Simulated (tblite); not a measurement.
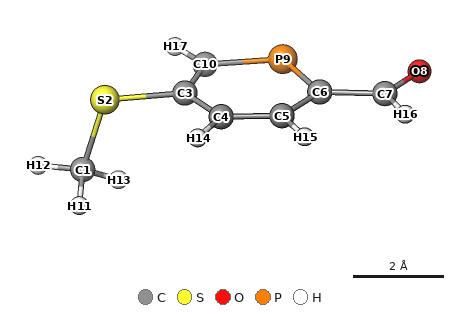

C$_{7}$H$_{7}$OPS, before the relaxation. A ball-and-stick model, seen from a free direction.

All numbers below come from GFN2-xTB geometry optimisation, gas phase (tblite).

```xyz
17

C     3.2924   -0.3431   -0.5533
S     2.5670    0.2224    1.0057
C     0.7916   -0.0163    0.8842
C     0.0270    1.0112    0.3830
C    -1.3178    1.0172    0.2247
C    -2.1856   -0.0091    0.5054
C    -3.6194    0.0912    0.2866
O    -4.4173   -0.8391    0.5559
P    -1.4200   -1.4406    1.1589
C     0.3047   -1.2373    1.3012
H     3.4456    0.5410   -1.2299
H     4.2765   -0.8043   -0.3884
H     2.5588   -1.0360   -0.9771
H     0.5755    1.9211    0.1003
H    -1.7873    1.9364   -0.1923
H    -4.0385    1.0198   -0.1109
H     0.9397   -2.0225    1.6856
```

**What does the optimiser find from here?**

The largest move after the best rigid fit is that of H11, 1.42 Å. Largest moves by element: H 1.42 Å, S 1.26 Å, O 0.89 Å, C 0.80 Å, P 0.63 Å. Some distances before and after: C7–O8 1.255 → 1.209 Å, C1–H11 1.124 → 1.086 Å, S2–C3 1.795 → 1.764 Å, C5–H15 1.113 → 1.084 Å. Bond angles that change, for instance: C6–P9–C10 111.6° → 99.0°, C3–C10–P9 115.3° → 126.7°, C5–C6–P9 114.3° → 124.9°. Among other motions, torsion angles change about S2–C3 by about 90°, C1–S2 by about 35°. Over 158 geometry steps the energy falls by 0.869 eV. Cost: 1.4 s on 1 thread of Arm Neoverse V1 (shared host).

History of the run:

```csv
step,"E − E(0), eV"
0,0.0000
1,-0.2620
2,-0.4210
3,-0.4934
4,-0.5512
5,-0.5868
6,-0.6193
7,-0.6432
8,-0.6566
9,-0.6626
10,-0.6680
18,-0.6926
26,-0.7038
33,-0.7086
41,-0.7158
49,-0.7242
57,-0.7335
65,-0.7379
72,-0.7394
80,-0.7406
88,-0.7502
96,-0.7614
103,-0.7760
111,-0.7923
119,-0.8443
127,-0.8593
135,-0.8653
142,-0.8670
150,-0.8683
158,-0.8685
```

Final geometry:

```xyz
17

C     3.2281    0.2333   -0.4342
S     2.4604   -0.9860    0.6703
C     0.7356   -0.6146    0.6485
C     0.1991    0.4141   -0.1247
C    -1.1496    0.6968   -0.1307
C    -2.0984    0.0056    0.6135
C    -3.5065    0.3599    0.5600
O    -4.3567   -0.2202    1.1935
P    -1.7498   -1.3442    1.6827
C    -0.0378   -1.4303    1.4620
H     3.0472    1.2384   -0.0646
H     4.2918    0.0173   -0.4025
H     2.8584    0.1080   -1.4477
H     0.8467    1.0151   -0.7427
H    -1.4968    1.5116   -0.7553
H    -3.7621    1.2072   -0.1063
H     0.4833   -2.2000    2.0178
```

The end point in the same view:

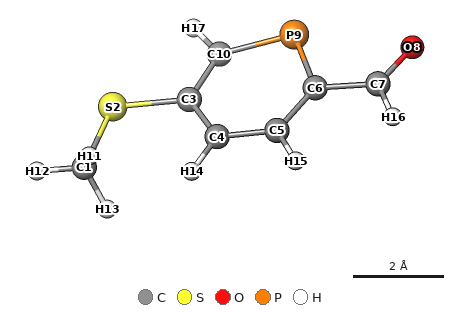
